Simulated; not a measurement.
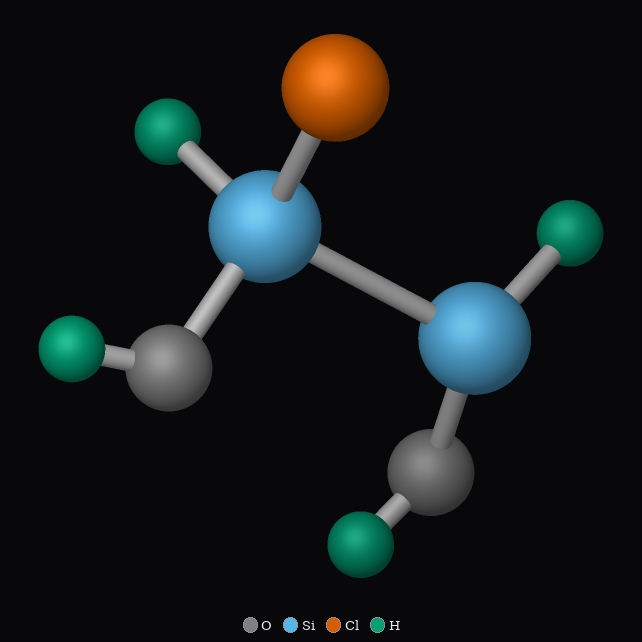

Rendered structure (ball-and-stick style). Every bond is drawn as one stick, whatever its order.

The species is neutral and a spin doublet. The geometry was computed by an optimisation with PBE0-D4/def2-TZVP. No frequency run is at hand to confirm it as a minimum.

> Give the formula.

ClH₄O₂Si₂, 9 atoms: 1 chlorine, 4 hydrogen, 2 oxygen and 2 silicon.

> Describe its rings.

It has no ring.

> Name functional groups in it.

Among them: Si–H bond, Si–O bond.

Timing: the PBE0-D4/def2-TZVP relaxation behind this (9 atoms in its input) took 58 s (wall time) on one NVIDIA H100 GPU, with 2 threads of AMD EPYC 7R13. The host and GPU were shared, and the program was a development build.
